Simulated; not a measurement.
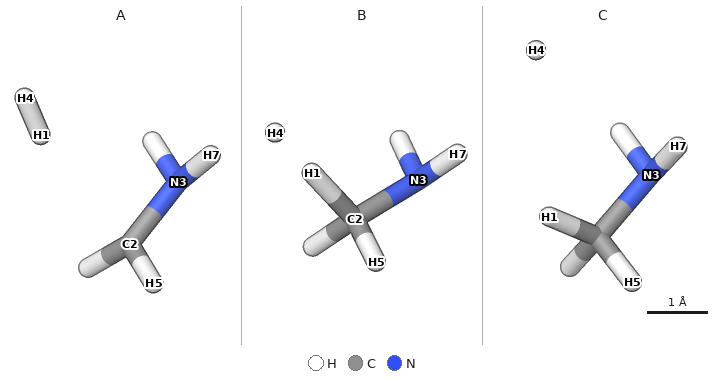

Three geometries of CH₆N (multiplicity 2): a saddle point and the two minima that it joins, in shuffled order. A stick model, seen from a free direction. Sticks join atoms that are closer than about 1.2 times the sum of their covalent radii (a little more with hydrogen).

Stationary points at PBE0-D4/def2-TZVP, single-point energies with CCSD(T)/CBS, r2SCAN0-D4, r2SCAN-D4 (def2-TZVPP where no basis is named). The energies are electronic, without zero-point or thermal terms, and both ends are the minima reached downhill from the saddle, with any fragments still in contact. CCSD(T)/CBS stands for a frozen-core estimate: MP2 correlation extrapolated from def2-TZVPP and def2-QZVPP, CCSD(T) minus MP2 from the smaller set.

Which frame is the transition state, what reaction does it lead through, and what barrier is to be expected?

Frame B is the saddle point. Counted by bonded pieces, C holds CH₅N + H and A holds CH₄N + H₂. From C over the saddle to A, a bond forms: H–H (2.86 → 1.08 → 0.75 Å). A bond breaks: C–H (1.10 → 1.24 → 2.75 Å). The saddle has one imaginary mode, 846i cm⁻¹. With CCSD(T)/CBS the barrier is 7.1 kcal/mol from C and 16.8 kcal/mol from A, and A lies 9.7 kcal/mol below C.

| level | barrier from C (kcal/mol) | barrier from A (kcal/mol) | A less C (kcal/mol) |
| --- | --- | --- | --- |
| CCSD(T)/CBS | 7.1 | 16.8 | −9.7 |
| r2SCAN0-D4 | 1.5 | 13.8 | −12.4 |
| r2SCAN-D4 | −1.0 | 12.1 | −13.1 |

Against CCSD(T)/CBS, r2SCAN0-D4 comes closest on the barrier from C (−5.6 kcal/mol) and r2SCAN-D4 misses most (−8.1 kcal/mol).

Limits of the set-up: the start holds two separate molecules, 2.9 Å apart at their closest, whose relative position is a soft coordinate.

Wall-clock times with 8 atoms in the input, where recorded: r2SCAN-D4/def2-TZVPP (3 runs), 2.2 to 2.4 s each; r2SCAN0-D4/def2-TZVPP (3 runs), 2.5 to 2.6 s each; PBE0-D4/def2-TZVP vibrational analysis (3 runs), 32 to 34 s each. They ran on 2 threads of Arm Neoverse V2. Launch command: `dft run in.yaml --threads 2 --pin off --events-out ev --progress --plain --max-ram 4352MiB`. This isn't a like-for-like benchmark. The hosts were shared, and the program was a development build.
